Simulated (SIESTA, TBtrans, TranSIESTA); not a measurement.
# Green-function transport: Ag(111) with the stacking steps - - -

Which level of theory is enough for the transmission of Ag(111) with the stacking steps - - -? The current runs along the third cell vector; the first and last atoms are layers of the leads.

Main program and level: SIESTA 5.4.2, TranSIESTA 5.4.2 and TBtrans 5.4.2; PBE, numerical atomic orbitals (DZP), PseudoDojo norm-conserving files converted to PSML; other levels are named step by step, in the first sound run; inputs show where later runs differ.

## 1. Set-up

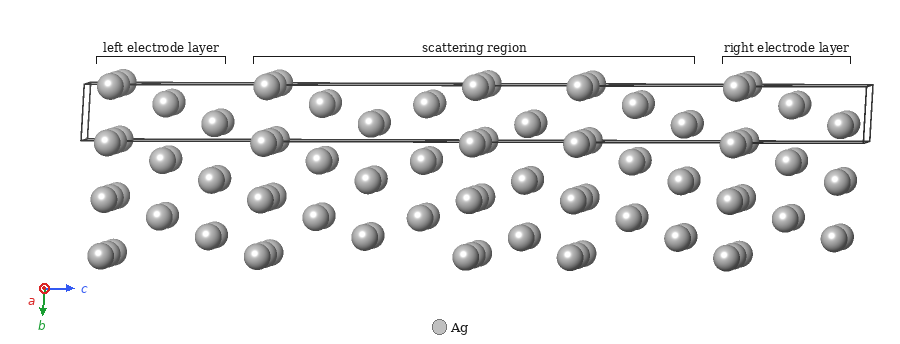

Start, viewed from the side, with the c axis across the page; silver light grey. 2×3×1 cells are drawn. Some periodic images of atoms are drawn too.

The cell holds 15 atoms: 15 Ag. Its edges and angles: a = 2.934 Å, b = 2.934 Å, c = 35.940 Å, α = 90.0°, β = 90.0°, γ = 60.0°. Regions: left electrode layer, 3 atoms (3 Ag); scattering region, 9 atoms (9 Ag); right electrode layer, 3 atoms (3 Ag). The structure's axis is c.

As a file:

```
Ag
1.0
     2.93449    0.00000    0.00000
     1.46725    2.54135    0.00000
     0.00000    0.00000   35.94005
Ag
15
Direct
  0.00000 0.00000 0.03333
  0.33333 0.33333 0.10000
  0.66667 0.66667 0.16667
  0.00000 0.00000 0.23333
  0.33333 0.33333 0.30000
  0.66667 0.66667 0.36667
  0.33333 0.33333 0.43333
  0.00000 0.00000 0.50000
  0.66667 0.66667 0.56667
  0.00000 0.00000 0.63333
  0.33333 0.33333 0.70000
  0.66667 0.66667 0.76667
  0.00000 0.00000 0.83333
  0.33333 0.33333 0.90000
  0.66667 0.66667 0.96667
```

## 2. The electrode

First the electrode alone: a periodic run of one principal layer, saved for the self-energies. Its Fermi level is the reference for all that follows.

Input file ELEC.fdf:

```
SystemLabel ELEC
NumberOfAtoms 3
NumberOfSpecies 1
%block ChemicalSpeciesLabel
  1 47 Ag
%endblock ChemicalSpeciesLabel
LatticeConstant 1.0 Ang
%block LatticeVectors
  2.934493 0.000000 0.000000
  1.467247 2.541346 0.000000
  0.000000 0.000000 7.188011
%endblock LatticeVectors
AtomicCoordinatesFormat Ang
%block AtomicCoordinatesAndAtomicSpecies
  0.000000 0.000000 1.198002 1
  1.467247 0.847115 3.594005 1
  2.934493 1.694230 5.990009 1
%endblock AtomicCoordinatesAndAtomicSpecies
XC.Functional GGA
XC.Authors PBE
PAO.BasisSize DZP
PAO.EnergyShift 0.01 Ry
PAO.SplitNorm 0.15
Mesh.Cutoff 300 Ry
ElectronicTemperature 300 K
Spin non-polarized
MaxSCFIterations 200
SCF.MustConverge true
SCF.DM.Tolerance 0.0001
SCF.H.Tolerance 0.001 eV
SCF.Mixer.Method Pulay
SCF.Mixer.Weight 0.05
SCF.Mixer.History 10
WriteMullikenPop 1
%block kgrid.MonkhorstPack
  10 0 0 0.0
  0 10 0 0.0
  0 0 14 0.0
%endblock kgrid.MonkhorstPack
Diag.ParallelOverK true
TS.HS.Save true
TS.DE.Save true
```

Launch:

```sh
$ OMP_NUM_THREADS=1 mpirun -n 4 siesta ELEC.fdf > dzp.lead.out
```

Output:

```text
[set-up: chosen lines alone; mixer, timer, moment and ruler lines and repeats of a warning are left out throughout]
                           *  WELCOME TO SIESTA  *
reinit: Reading from file ELEC.fdf
reinit: System Label: ELEC
Semicore shell(s) with  8 electrons included in the valence for Ag
%block PAO.Basis                 # Define Basis set
# WARNING: This information might be incomplete!
Ag                    5                    # Species label, number of l-shells
 n=4   0   1                         # n, l, Nzeta
   2.481
   1.000
 n=5   0   2                         # n, l, Nzeta
   6.899      5.057
   1.000      1.000
 n=4   1   1                         # n, l, Nzeta
   2.799
   1.000
 n=5   1   1                         # n, l, Nzeta
   6.899
   1.000
 n=4   2   2                         # n, l, Nzeta
   4.369      2.859
   1.000      1.000
%endblock PAO.Basis
siesta: System type = bulk
initatomlists: Number of atoms, orbitals, and projectors:      3    57    54
redata: Spin configuration                          = none
redata: Mesh Cutoff                                 =   300.0000 Ry
redata: Max. number of SCF Iter                     =      200
Total number of electrons:    57.000000
siesta: k-grid: Number of k-points = 760
Attempting to read DM from file... Failed...
InitMesh: MESH = 30 x 30 x 80 = 72000
InitMesh: Mesh cutoff (required, used) =   300.000   342.345 Ry
[...]
iscf     Eharris(eV)        E_KS(eV)     FreeEng(eV)     dDmax    Ef(eV) dHmax(eV)
   scf:    1   -12609.992095   -12638.371466   -12638.375308  1.349223 -0.303037 13.182233
   scf:    2   -12645.039118   -12641.787698   -12641.791225  0.179071 -0.604562 11.370322
   scf:    3   -12655.484517   -12651.381116   -12651.382944  0.856052 -1.965038  0.532763
   scf:    4   -12651.155062   -12651.314077   -12651.316139  0.082569 -2.120808  0.960460
   scf:    5   -12651.437263   -12651.393599   -12651.395409  0.107363 -2.164997  0.157018
   scf:    6   -12651.392949   -12651.394383   -12651.396178  0.011278 -2.122913  0.090804
   scf:    7   -12651.394932   -12651.394672   -12651.396470  0.001655 -2.125541  0.065088
   scf:    8   -12651.394975   -12651.394832   -12651.396634  0.001727 -2.126657  0.045880
   scf:    9   -12651.395044   -12651.394978   -12651.396785  0.002716 -2.131169  0.002835
mix: Pulay -- inversion failed, > SVD [rank/size] 3 / 8
   scf:   10   -12651.394978   -12651.394978   -12651.396786  0.000058 -2.131390  0.001565
   scf:   11   -12651.394978   -12651.394978   -12651.396786  0.000017 -2.131394  0.001403
   scf:   12   -12651.394978   -12651.394978   -12651.396786  0.000023 -2.131377  0.001294
   scf:   13   -12651.394978   -12651.394978   -12651.396786  0.000130 -2.131423  0.000028
   scf:   14   -12651.394978   -12651.394978   -12651.396786  0.000000 -2.131423  0.000027
SCF Convergence by DM+H criterion
max |DM_out - DM_in|         :     0.0000003098
max |H_out - H_in|      (eV) :     0.0000267198
SCF cycle converged after 14 iterations
[...]
siesta: E_KS(eV) =           -12651.3950
[...]
Max    0.001372    constrained
[...]
siesta: Final energy (eV):
siesta:  Band Struct. =   -1807.171453
siesta:       Kinetic =    4323.185322
siesta:       Hartree =    2980.725958
siesta:         Edftu =       0.000000
siesta:       Eso     =       0.000000
siesta:    Ext. field =       0.000000
siesta:         Exch. =   -1786.315010
siesta:         Corr. =    -103.403201
siesta:     Bulk bias =       0.000000
siesta:   Exch.-corr. =   -1889.718211
siesta:  Ion-electron =  -10510.199583
siesta:       Ion-ion =   -7555.388464
siesta:       Ekinion =       0.000000
siesta: D3 dispersion =       0.000000
siesta:         Total =  -12651.394978
siesta:         Fermi =      -2.131423
[...]
WARNING: BASIS_ENTHALPY and BASIS_HARRIS_ENTHALPY files are deprecated. They will be removed in future releases.
[...]
Mulliken Atomic Populations:
Atom #   charge [q] valence [e]  Species
     1     0.000044   18.999956  Ag
     2    -0.000089   19.000089  Ag
     3     0.000044   18.999956  Ag
--------------------
 Total     0.000000
[...]
Job completed
Job completed
```

It took 12 s on 4 MPI ranks of Arm Neoverse V1, shared host; peak memory 0.65 GiB.

Numbers from this step:

| Quantity | Value |
| --- | --- |
| free energy | -12651.3968 eV |
| Fermi energy | -2.131 eV |
| orbitals | 57 |
| largest coupling past the next principal layer | 0 eV |

SIESTA lists orbital radii in bohr. The longest on the lead's atoms, 6.90 bohr, is 3.65 Å, so two such orbitals overlap up to 7.30 Å; the nearest atoms of layers two apart are 9.73 Å apart. The projectors of the pseudopotentials let the Hamiltonian reach a little farther than the overlap.

The open system couples each principal layer to its neighbours alone. The stored Hamiltonian has no element past the next layer.

## 3. Self-consistent junction, 0 V, case PBE, DZP

This step: PBE, numerical atomic orbitals (DZP), PseudoDojo norm-conserving files converted to PSML; open system by non-equilibrium Green functions (TranSIESTA 5.4.2).

The scattering region is made self-consistent with the leads attached; the density comes from a contour in the complex plane, and the charge is free to flow in or out.

Input file DEV.fdf:

```
SystemLabel DEV
NumberOfAtoms 15
NumberOfSpecies 1
%block ChemicalSpeciesLabel
  1 47 Ag
%endblock ChemicalSpeciesLabel
LatticeConstant 1.0 Ang
%block LatticeVectors
  2.934493 0.000000 0.000000
  1.467247 2.541346 0.000000
  0.000000 0.000000 35.940054
%endblock LatticeVectors
AtomicCoordinatesFormat Ang
%block AtomicCoordinatesAndAtomicSpecies
  0.000000 0.000000 1.198002 1
  1.467247 0.847115 3.594005 1
  2.934493 1.694230 5.990009 1
  0.000000 0.000000 8.386013 1
  1.467247 0.847115 10.782016 1
  2.934493 1.694230 13.178020 1
  1.467247 0.847115 15.574024 1
  0.000000 0.000000 17.970027 1
  2.934493 1.694230 20.366031 1
  0.000000 0.000000 22.762034 1
  1.467247 0.847115 25.158038 1
  2.934493 1.694230 27.554042 1
  0.000000 0.000000 29.950045 1
  1.467247 0.847115 32.346049 1
  2.934493 1.694230 34.742052 1
%endblock AtomicCoordinatesAndAtomicSpecies
XC.Functional GGA
XC.Authors PBE
PAO.BasisSize DZP
PAO.EnergyShift 0.01 Ry
PAO.SplitNorm 0.15
Mesh.Cutoff 300 Ry
ElectronicTemperature 300 K
Spin non-polarized
MaxSCFIterations 200
SCF.MustConverge true
SCF.DM.Tolerance 0.002
SCF.H.Tolerance 0.03 eV
TS.SCF.DM.Tolerance 0.0001
TS.SCF.H.Tolerance 2.205e-04 Ry
SCF.Mixer.Method Pulay
SCF.Mixer.Weight 0.05
SCF.Mixer.History 10
WriteMullikenPop 1
%block kgrid.MonkhorstPack
  10 0 0 0.0
  0 10 0 0.0
  0 0 2 0.0
%endblock kgrid.MonkhorstPack
%block TS.Elecs
  Left
  Right
%endblock TS.Elecs
%block TS.Elec.Left
  HS ELEC.TSHS
  DM-init bulk
  chemical-potential Left
  semi-inf-direction -A3
  electrode-position 1
  bulk true
  Eta 0.0001 eV
  Out-of-core true
  tbt.Out-of-core false
%endblock TS.Elec.Left
%block TS.Elec.Right
  HS ELEC.TSHS
  DM-init bulk
  chemical-potential Right
  semi-inf-direction +A3
  electrode-position end -1
  bulk true
  Eta 0.0001 eV
  Out-of-core true
  tbt.Out-of-core false
%endblock TS.Elec.Right
%block TS.ChemPots
  Left
  Right
%endblock TS.ChemPots
%block TS.ChemPot.Left
  mu V/2
  contour.eq
    begin
      C-Left
      T-Left
    end
%endblock TS.ChemPot.Left
%block TS.Contour.C-Left
  part circle
  from -110.0 eV + V/2 to -10 kT + V/2
  points 40
  method g-legendre
%endblock TS.Contour.C-Left
%block TS.Contour.T-Left
  part tail
  from prev to inf
  points 10
  method g-fermi
%endblock TS.Contour.T-Left
%block TS.ChemPot.Right
  mu -V/2
  contour.eq
    begin
      C-Right
      T-Right
    end
%endblock TS.ChemPot.Right
%block TS.Contour.C-Right
  part circle
  from -110.0 eV - V/2 to -10 kT - V/2
  points 40
  method g-legendre
%endblock TS.Contour.C-Right
%block TS.Contour.T-Right
  part tail
  from prev to inf
  points 10
  method g-fermi
%endblock TS.Contour.T-Right
TS.Elecs.Neglect.Principal true
TS.Contours.Eq.Pole 2.5 eV
%block TS.Contours.nEq
  neq
%endblock TS.Contours.nEq
%block TS.Contour.nEq.neq
  part line
  from -|V|/2 - 5 kT to |V|/2 + 5 kT
  delta 0.02 eV
  method mid-rule
%endblock TS.Contour.nEq.neq
Diag.ParallelOverK true
SaveElectrostaticPotential true
DM.UseSaveDM true
SolutionMethod transiesta
TS.Voltage 0 eV
TS.SCF.dQ.Converge false
TS.Contours.nEq.Eta 0.005 eV
```

Launch:

```sh
$ OMP_NUM_THREADS=1 mpirun -n 4 siesta DEV.fdf > dzp.scf0.out
```

Output:

```text
[set-up: chosen lines alone; mixer, timer, moment and ruler lines and repeats of a warning are left out throughout]
                           *  WELCOME TO SIESTA  *
reinit: Reading from file DEV.fdf
reinit: System Label: DEV
Semicore shell(s) with  8 electrons included in the valence for Ag
# WARNING: This information might be incomplete!
siesta: System type = bulk
initatomlists: Number of atoms, orbitals, and projectors:     15   285   270
redata: Spin configuration                          = none
redata: Mesh Cutoff                                 =   300.0000 Ry
redata: Max. number of SCF Iter                     =      200
Total number of electrons:   285.000000
siesta: k-grid: Number of k-points = 116
Electrode: Left has very few k-points in the semi-infinite direction, at least 20 is recommended.
ts: Voltage                                         =    0.0000 Volts
ts: Electronic temperature                          =  300.000000 K
ts: Solution method                                 =    BTD
ts:           >> Electrodes <<
ts: >> Left
ts:   Semi-infinite direction for electrode         = negative wrt. E3
ts:   Chemical shift                                =    0.000000 eV
ts:   Electronic temperature                        =  300.000000 K
ts:   Bulk H, S in electrode region                 =    T
ts: >> Right
ts:   Semi-infinite direction for electrode         = positive wrt. E3
ts:   Chemical shift                                =    0.000000 eV
ts:   Electronic temperature                        =  300.000000 K
ts:   Bulk H, S in electrode region                 =    T
ts:            >> Residual contour <<
ts:    Number of poles                              =   16
ts:          >> Equilibrium contour <<
 Left principal cell is perfect!
 Right principal cell is perfect!
Attempting to read DM, EDM from TSDE file... Failed...
Attempting to read DM from file... Failed...
transiesta: Initialization run using siesta
InitMesh: MESH = 30 x 30 x 384 = 345600
InitMesh: Mesh cutoff (required, used) =   300.000   315.506 Ry
[...]
iscf     Eharris(eV)        E_KS(eV)     FreeEng(eV)     dDmax    Ef(eV) dHmax(eV)
   scf:    1   -63049.184226   -63191.595029   -63191.608319  1.396685 -0.320930 15.958716
   scf:    2   -63198.724272   -63200.780910   -63200.792447  0.195136 -0.558630 65.957276
   scf:    3   -63179.077404   -63190.773003   -63190.784346  0.014609 -0.442290 89.989435
   scf:    4   -63271.027614   -63249.249350   -63249.260148  0.627286 -2.181725 12.523734
   scf:    5   -63259.538677   -63256.105457   -63256.119851  0.267028 -2.980766 14.498595
   scf:    6   -63256.290070   -63256.199126   -63256.213610  0.002212 -2.986257 13.744075
   scf:    7   -63255.238866   -63256.651773   -63256.666288  0.042551 -3.063600  8.945377
   scf:    8   -63256.393524   -63256.528215   -63256.542602  0.004220 -3.077231 10.502241
   scf:    9   -63257.071463   -63256.898938   -63256.913881  0.013355 -3.070916  3.053684
   scf:   10   -63256.250015   -63256.633279   -63256.647887  0.017186 -3.203124  8.390094
   scf:   11   -63256.912288   -63256.814673   -63256.829230  0.041764 -3.148676  5.931566
   scf:   12   -63256.979252   -63256.933909   -63256.948625  0.009570 -3.194280  1.546229
   scf:   13   -63256.944136   -63256.941564   -63256.956354  0.003567 -3.206306  0.326603
   scf:   14   -63256.942189   -63256.942065   -63256.956887  0.002906 -3.210060  0.053700
   scf:   15   -63256.941470   -63256.941909   -63256.956722  0.001838 -3.215723  0.253747
   scf:   16   -63256.942055   -63256.942112   -63256.956925  0.000388 -3.214187  0.039423
   scf:   17   -63256.942135   -63256.942127   -63256.956939  0.000573 -3.215737  0.001546
SCF Convergence by DM+H criterion
max |DM_out - DM_in|         :     0.0005731177
max |H_out - H_in|      (eV) :     0.0015459359
SCF cycle converged after 17 iterations
[...]
*  WELCOME TO TRANSIESTA  *
[...]
transiesta: Initializing bulk DM in electrodes.
[...]
transiesta: Charge distribution, target =    285.00000
Total charge                  [Q]  :    285.00142
Device                        [D]  :    170.72357
Left                          [E1] :    56.72443
Left                 / device [C1] :     0.27673
Right                         [E2] :    56.72443
Right                / device [C2] :     0.27669
Other                         [O]  :      0.27557
Excess charge                [dQ]  :  1.42173E-03
ts-q:         D        E1        C1        E2        C2         dQ
ts-q:   170.810    56.724     0.289    56.724     0.296  0.120E+00
[...]
iscf     Eharris(eV)        E_KS(eV)     FreeEng(eV)     dDmax    Ef(eV) dHmax(eV)
ts-scf:    1   -71584.332855   -71583.689587   -71583.689587  0.010033 -3.215737  2.654465
ts-q:   170.455    56.724     0.165    56.724     0.088 -0.567E+00
ts-scf:    2   -71565.307107   -71577.057618   -71577.057618  0.113688 -3.215737 12.309272
ts-q:   170.672    56.724     0.244    56.724     0.340 -0.196E-01
ts-scf:    3   -71588.284182   -71582.819521   -71582.819521  0.134428 -3.215737  8.890440
ts-q:   170.722    56.724     0.301    56.724     0.291  0.385E-01
ts-scf:    4   -71583.837654   -71583.613709   -71583.613709  0.029603 -3.215737  2.887264
ts-q:   170.732    56.724     0.278    56.724     0.281  0.146E-01
ts-scf:    5   -71582.511639   -71583.098302   -71583.098302  0.011674 -3.215737  0.316636
ts-q:   170.728    56.724     0.275    56.724     0.275  0.172E-02
ts-scf:    6   -71582.769165   -71582.941446   -71582.941446  0.002945 -3.215737  0.022770
ts-q:   170.727    56.724     0.275    56.724     0.275  0.185E-02
ts-scf:    7   -71582.950534   -71582.945923   -71582.945923  0.000191 -3.215737  0.022099
ts-q:   170.727    56.724     0.275    56.724     0.275  0.181E-02
ts-scf:    8   -71582.946877   -71582.946421   -71582.946421  0.000175 -3.215737  0.015771
ts-q:   170.727    56.724     0.275    56.724     0.275  0.202E-02
ts-scf:    9   -71582.941319   -71582.943763   -71582.943763  0.000270 -3.215737  0.023649
ts-q:   170.727    56.724     0.275    56.724     0.275  0.114E-02
ts-scf:   10   -71582.905033   -71582.924893   -71582.924893  0.000406 -3.215737  0.044860
ts-q:   170.727    56.724     0.274    56.724     0.276  0.253E-02
ts-scf:   11   -71582.948150   -71582.935953   -71582.935953  0.000970 -3.215737  0.149498
ts-q:   170.727    56.724     0.275    56.724     0.275  0.163E-02
ts-scf:   12   -71582.902926   -71582.920027   -71582.920027  0.000727 -3.215737  0.005673
ts-q:   170.727    56.724     0.275    56.724     0.275  0.128E-02
ts-scf:   13   -71582.912377   -71582.916392   -71582.916392  0.000063 -3.215737  0.001122
SCF Convergence by DM+H criterion
max |DM_out - DM_in|         :     0.0000633108
max |H_out - H_in|      (eV) :     0.0011218580
     Q(TS) - Q(dev)          :     0.0012835508
SCF cycle converged after 13 iterations
[...]
siesta: E_KS(eV) =           -63256.9436
[...]
Max    0.078938    constrained
[...]
Max    0.042240    constrained
[...]
transiesta: Charge distribution, target =    285.00000
Total charge                  [Q]  :    285.00128
Device                        [D]  :    170.72706
Left                          [E1] :    56.72443
Left                 / device [C1] :     0.27488
Right                         [E2] :    56.72443
Right                / device [C2] :     0.27492
Other                         [O]  :      0.27557
Excess charge                [dQ]  :  1.28355E-03
[...]
siesta: Final energy (eV):
siesta:  Band Struct. =   -9342.944808
siesta:       Kinetic =   21616.370407
siesta:       Hartree =   14596.755037
siesta:         Edftu =       0.000000
siesta:       Eso     =       0.000000
siesta:    Ext. field =       0.000000
siesta:         Exch. =   -8931.685108
siesta:         Corr. =    -517.018019
siesta:     Bulk bias =       0.000000
siesta:   Exch.-corr. =   -9448.703127
siesta:  Ion-electron =  -52244.650151
siesta:       Ion-ion =  -37776.715793
siesta:       Ekinion =       0.000000
siesta: D3 dispersion =       0.000000
siesta:         Total =  -63256.943625
ts:         E-dN  =       0.000000
ts:     Band Stru =   -5600.756492
ts:       Kinetic =   12972.772699
ts:      Ion-elec =  -51927.025209
ts:         Total =  -71582.916392
siesta:         Fermi =      -3.215737
siesta: Atomic forces (eV/Ang):
siesta:      1   -0.000000   -0.000000    0.001344
siesta:      2    0.000000    0.000001    0.004141
siesta:      3   -0.000001    0.000000    0.075162
siesta:      4   -0.000000   -0.000001    0.042240
siesta:      5   -0.000001   -0.000000    0.012345
siesta:      6   -0.000016   -0.000009    0.001693
siesta:      7   -0.000001   -0.000000   -0.009845
siesta:      8    0.000000   -0.000000    0.010880
siesta:      9    0.000018    0.000011   -0.001584
siesta:     10    0.000000   -0.000000   -0.014764
siesta:     11   -0.000001   -0.000000   -0.000914
siesta:     12    0.000000    0.000001   -0.036736
siesta:     13    0.000004    0.000001   -0.078938
siesta:     14   -0.000001    0.000000   -0.004363
siesta:     15    0.000001    0.000001   -0.001325
siesta: ----------------------------------------
siesta:    Tot    0.000001    0.000004   -0.000663
[...]
WARNING: BASIS_ENTHALPY and BASIS_HARRIS_ENTHALPY files are deprecated. They will be removed in future releases.
[...]
Mulliken Atomic Populations:
Atom #   charge [q] valence [e]  Species
     1     0.000044   18.999956  Ag
     2    -0.000115   19.000115  Ag
     3     0.000416   18.999584  Ag
     4    -0.002985   19.002985  Ag
     5     0.007225   18.992775  Ag
     6    -0.010123   19.010123  Ag
     7     0.004804   18.995196  Ag
     8     0.005291   18.994709  Ag
     9    -0.010430   19.010430  Ag
    10     0.007214   18.992786  Ag
    11    -0.002142   19.002142  Ag
    12    -0.000809   19.000809  Ag
    13     0.000386   18.999614  Ag
    14    -0.000105   19.000105  Ag
    15     0.000045   18.999955  Ag
--------------------
 Total    -0.001284
[...]
Job completed
Job completed
```

Run time: 2.2 min. Hardware: 4 MPI ranks; peak memory 0.88 GiB.

Numbers from this step:

```
orbitals                         : 285
excess charge of the open region : 0.00128 e
```

The open region is not held to a fixed charge; it ends 0.0013 electron over neutrality, which is small.

(Continued in part 2 of 3.)

[Logs are printed without paths, hosts, clocks, repeated set-up lines and the standing remarks that a program may print on its own settings, such as how far it seeks lower states.]

[Hosts, paths, dates, database ids (printed as entryN), source tags and the programs' standing remarks are cut or masked in the printed files.]

[The hand estimate by Mott's formula is printed only where it lies within 25 % of the full integral.]
